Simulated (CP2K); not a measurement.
# GFN1-xTB run of C2H3NS (2-sulfanylacetonitrile)

Aim: the energy change on altering one bond length of C2H3NS (2-sulfanylacetonitrile) at GFN1-xTB, from 2 runs. Input form: an ASE script.

The results are computed with CP2K 2026.2.

5 further runs of the same task are left out: 4 that didn't finish, 1 set aside as unsound or not needed.

### Step 1. The molecule

C2H3NS: 7 atoms, total charge 0, spin state singlet. As SMILES, `N#CCS`. The shape is that of a GFN2-xTB optimisation. This is one conformer, not always the lowest.

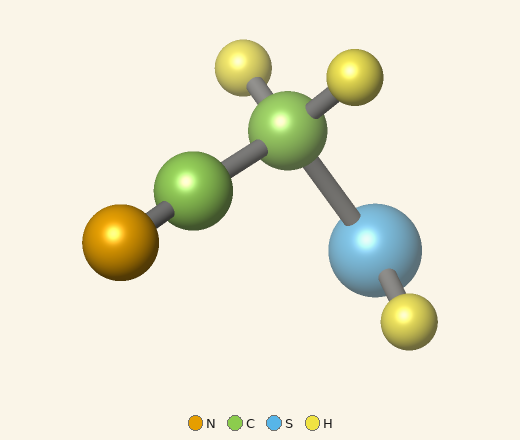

The structure, seen from a chosen angle (nitrogen amber, carbon green, sulfur blue, hydrogen yellow).

### Step 2. Energy and gradient at GFN1-xTB

Input file run.py:

```python
import numpy as np
from ase import Atoms
from ase.calculators.cp2k import CP2K

atoms = Atoms(['N', 'C', 'C', 'S', 'H', 'H', 'H'],
              positions=[(-0.056910, -2.003050, 0.988730),
                         (0.072550, -0.904940, 0.700290),
                         (0.216330, 0.459810, 0.283390),
                         (-0.910810, 0.818290, -1.129360),
                         (1.245050, 0.666000, -0.018640),
                         (-0.083610, 1.139100, 1.082310),
                         (-0.482600, -0.175210, -1.906710)])
atoms.set_cell([14.2, 15.1, 15.0])
atoms.center()
cp2k_input = """
&FORCE_EVAL
  METHOD Quickstep
  &DFT
    CHARGE 0
    MULTIPLICITY 1
    &QS
      METHOD XTB
      EPS_DEFAULT 1.0E-10
      &XTB
        GFN_TYPE 1
        CHECK_ATOMIC_CHARGES F
      &END XTB
    &END QS
    &POISSON
      PERIODIC NONE
      POISSON_SOLVER ANALYTIC
    &END POISSON
    &SCF
      SCF_GUESS ATOMIC
      EPS_SCF 1.0E-07
      MAX_SCF 100
      ADDED_MOS 2
      &DIAGONALIZATION
        ALGORITHM STANDARD
      &END DIAGONALIZATION
      &MIXING
        METHOD DIRECT_P_MIXING
        ALPHA 0.4
      &END MIXING
    &END SCF
    ! extra output
    &PRINT
      &MOMENTS
        PERIODIC F
        REFERENCE COM
        MAX_MOMENT 1
      &END MOMENTS
      &MO ON
        ENERGIES T
        OCCUPATION_NUMBERS T
        NDIGITS 6
        &EACH
          QS_SCF 0
        &END EACH
        ADD_LAST NUMERIC
      &END MO
      &HIRSHFELD OFF
      &END HIRSHFELD
    &END PRINT
  &END DFT
  &SUBSYS
  &END SUBSYS
&END FORCE_EVAL
"""
calculator = CP2K(command="cp2k.psmp -s", label="calc", inp=cp2k_input, basis_set=None, basis_set_file=None, potential_file=None, pseudo_potential=None, xc=None, cutoff=None, max_scf=None, charge=None, uks=False,
            force_eval_method=None, print_level="LOW", poisson_solver=None, stress_tensor=False)
atoms.calc = calculator
e = atoms.get_potential_energy()
f = atoms.get_forces()
print(f"energy = {e:.6f} eV")
print("forces (eV/angstrom):")
for s, v in zip(atoms.get_chemical_symbols(), f):
    print(f"{s:2s} {v[0]:10.5f} {v[1]:10.5f} {v[2]:10.5f}")
```

Launch:

```sh
$ OMP_NUM_THREADS=1 python run.py
```

Log:

```text
energy = -345.169734 eV
forces (eV/angstrom):
N    -0.08329   -0.69633    0.19440
C     0.05005    0.28246   -0.09198
C    -0.24428    0.44275   -0.50010
S     0.24412   -0.15801    0.24166
H     0.02929    0.02581    0.10185
H     0.04990    0.02815   -0.01526
H    -0.04580    0.07516    0.06943
```

calc.out (excerpt; [...] marks lines left out):

```text
CP2K| version string:                                       CP2K version 2026.2
[...]
 GLOBAL| Method name                                                        CP2K
[...]
 GLOBAL| Run type                                                   ENERGY_FORCE
[...]
 *** WARNING in qs_kind_types.F:2330 :: Information provided in the input ***
 *** file regarding BASIS for KIND <N> will be ignored!                   ***
 *** WARNING in qs_kind_types.F:2330 :: Information provided in the input ***
 *** file regarding BASIS for KIND <C> will be ignored!                   ***
 *** WARNING in qs_kind_types.F:2330 :: Information provided in the input ***
 *** file regarding BASIS for KIND <S> will be ignored!                   ***
 *** WARNING in qs_kind_types.F:2330 :: Information provided in the input ***
 *** file regarding BASIS for KIND <H> will be ignored!                   ***
[...]
  *** SCF run converged in    12 steps ***
[...]
 TB_DIPOLE| Moment [Debye]          0.81864765       1.83377658      -0.85451529
 TB_DIPOLE| Derivative [a.u.]       0.00000000       0.00000000       0.00000000
[... 13 lines left out ...]
 ENERGY| Total FORCE_EVAL ( QS ) energy [hartree]            -12.684754869445209
[...]
```

Wall time 0.99 s (1 thread of Arm Neoverse V1, shared host).

### Step 3. The distorted shape

Input file calc.py:

```python
import numpy as np
from ase import Atoms
from ase.calculators.cp2k import CP2K

atoms = Atoms(['N', 'C', 'C', 'S', 'H', 'H', 'H'],
              positions=[(-0.042531, -1.866567, 0.947037),
                         (0.086929, -0.768457, 0.658597),
                         (0.216330, 0.459810, 0.283390),
                         (-0.910810, 0.818290, -1.129360),
                         (1.245050, 0.666000, -0.018640),
                         (-0.083610, 1.139100, 1.082310),
                         (-0.482600, -0.175210, -1.906710)])
atoms.set_cell([14.2, 15.0, 15.0])
atoms.center()
inp = """
&FORCE_EVAL
   METHOD QS
   &DFT
      CHARGE 0
      MULTIPLICITY 1
      &QS
         METHOD XTB
         EPS_DEFAULT 1.0E-10
         &XTB
            GFN_TYPE 1
            CHECK_ATOMIC_CHARGES F
         &END XTB
      &END QS
      &POISSON
         PERIODIC NONE
         POISSON_SOLVER ANALYTIC
      &END POISSON
      &SCF
         SCF_GUESS ATOMIC
         EPS_SCF 1.0E-07
         MAX_SCF 100
         ADDED_MOS 2
         &DIAGONALIZATION
            ALGORITHM STANDARD
         &END DIAGONALIZATION
         &MIXING
            METHOD DIRECT_P_MIXING
            ALPHA 0.4
         &END MIXING
      &END SCF
      &PRINT
         &MOMENTS
            PERIODIC F
            REFERENCE COM
            MAX_MOMENT 1
         &END MOMENTS
         &MO ON
            ENERGIES T
            OCCUPATION_NUMBERS T
            NDIGITS 6
            &EACH
               QS_SCF 0
            &END EACH
            ADD_LAST NUMERIC
         &END MO
         &HIRSHFELD OFF
         &END HIRSHFELD
      &END PRINT
   &END DFT
   &SUBSYS
   &END SUBSYS
&END FORCE_EVAL
"""
calc = CP2K(command="cp2k.psmp -s", label="mol", inp=inp, basis_set=None, basis_set_file=None, potential_file=None, pseudo_potential=None, xc=None, cutoff=None, max_scf=None, charge=None, uks=False,
            force_eval_method=None, print_level="LOW", poisson_solver=None, stress_tensor=False)
atoms.calc = calc
print("E / eV:", round(atoms.get_potential_energy(), 6))
forces = atoms.get_forces()
print(np.array2string(forces, precision=5, suppress_small=True))
print("largest force / (eV/A): %.4f" % np.linalg.norm(forces, axis=1).max())
```

Launch:

```sh
$ OMP_NUM_THREADS=1 python calc.py
```

Log:

```text
E / eV: -344.610798
[[-0.14283 -1.25999  0.35155]
 [-0.73442 -6.76614  1.99817]
 [ 0.65819  7.20018 -2.33968]
 [ 0.07482  0.04528 -0.03678]
 [ 0.14197  0.34939 -0.01328]
 [ 0.05128  0.37028 -0.05229]
 [-0.04902  0.06101  0.09233]]
largest force / (eV/A): 7.5993
```

mol.out (excerpt; [...] marks lines left out):

```text
CP2K| version string:                                       CP2K version 2026.2
[...]
 GLOBAL| Method name                                                        CP2K
[...]
 GLOBAL| Run type                                                   ENERGY_FORCE
[...]
 *** WARNING in qs_kind_types.F:2330 :: Information provided in the input ***
 *** file regarding BASIS for KIND <N> will be ignored!                   ***
 *** WARNING in qs_kind_types.F:2330 :: Information provided in the input ***
 *** file regarding BASIS for KIND <C> will be ignored!                   ***
 *** WARNING in qs_kind_types.F:2330 :: Information provided in the input ***
 *** file regarding BASIS for KIND <S> will be ignored!                   ***
 *** WARNING in qs_kind_types.F:2330 :: Information provided in the input ***
 *** file regarding BASIS for KIND <H> will be ignored!                   ***
[...]
  *** SCF run converged in    17 steps ***
[...]
 TB_DIPOLE| Moment [Debye]          0.84031572       2.08018360      -0.94942809
 TB_DIPOLE| Derivative [a.u.]       0.00000000       0.00000000       0.00000000
[... 13 lines left out ...]
 ENERGY| Total FORCE_EVAL ( QS ) energy [hartree]            -12.664214351773941
[...]
```

It took 0.99 s on 1 thread of Arm Neoverse V1, shared host.

### Step 4. Results

At GFN1-xTB:

| quantity | value |
| --- | --- |
| first shape: total energy | -12.68475 Eh |
| first shape: dipole moment (from atomic charges alone) | 2.18 D |
| first shape: HOMO energy | -11.44 eV |
| first shape: LUMO energy | -6.75 eV |
| first shape: HOMO–LUMO gap | 4.70 eV |
| first shape: dispersion energy | -5.72 kJ/mol |
| distorted shape: total energy | -12.66421 Eh |
| distorted shape: dipole moment (from atomic charges alone) | 2.44 D |
| distorted shape: HOMO energy | -11.51 eV |
| distorted shape: LUMO energy | -6.85 eV |
| distorted shape: HOMO–LUMO gap | 4.66 eV |
| distorted shape: dispersion energy | -5.77 kJ/mol |
| energy change with the C2–C3 bond shortened from 1.434 to 1.291 Å | 0.559 eV |

In words: With the C2–C3 bond shortened from 1.434 to 1.291 Å the energy rises by 0.56 eV (12.9 kcal/mol). The first shape isn't relaxed at this level, so the change isn't measured from a minimum. The dipole (first shape) comes from point charges on the atoms alone, without atomic dipoles, so it is partial. The dipole (distorted shape) comes from point charges on the atoms alone, without atomic dipoles, so it is partial.
